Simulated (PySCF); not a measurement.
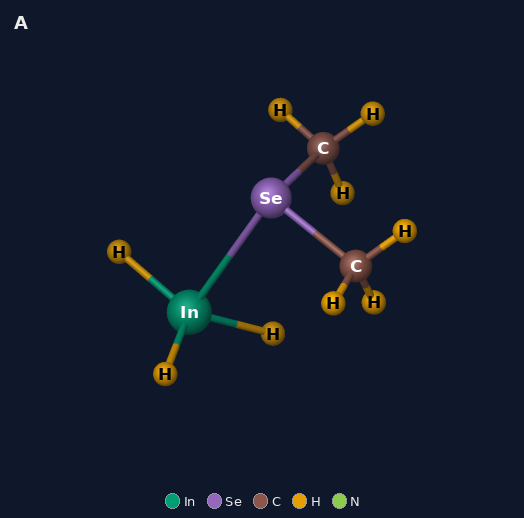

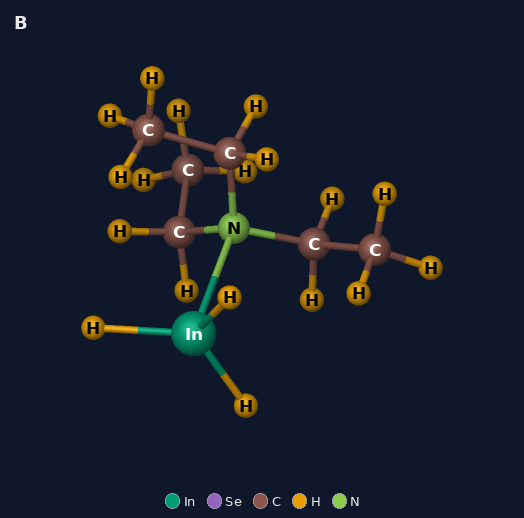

Two related species, optimised with PBE0-D3(BJ)/def2-SVP; properties computed with PySCF 2.14.0. Both: charge 0, singlet.

**What are A and B?**

A is In(SeMe2)H3, B is In(NEt3)H3.

Compare them. With CAM-B3LYP/def2-SVPD, core potentials on In: dipole moment (D), HOMO–LUMO gap (eV), HOMO energy (Kohn–Sham orbital) (eV), lowest vertical singlet excitation (eV), mean static polarisability (bohr³). With PBE0-D3(BJ)/def2-SVP: mean In–H length (Å).

```
                               quantity      A      B
                      dipole moment (D)   4.08   4.54
                     HOMO–LUMO gap (eV)   9.04   9.35
   HOMO energy (Kohn–Sham orbital) (eV)  −8.64  −8.51
lowest vertical singlet excitation (eV)   5.49   6.31
     mean static polarisability (bohr³)   98.9  123.7
                   mean In–H length (Å)  1.743  1.746
```

Each is one conformer, and no frequency run is at hand to confirm it as a minimum.

Wall times with 13 to 26 atoms in the input: TDDFT CAM-B3LYP/def2-SVPD (2 runs), 2.6 to 3.1 min each; PBE0-D3(BJ)/def2-SVP geometry optimisation (2 runs), 80 s to 5.6 min each. They ran on one thread of Arm Neoverse V1 or Arm Neoverse V2. This isn't a like-for-like benchmark. The hosts were shared with other jobs.
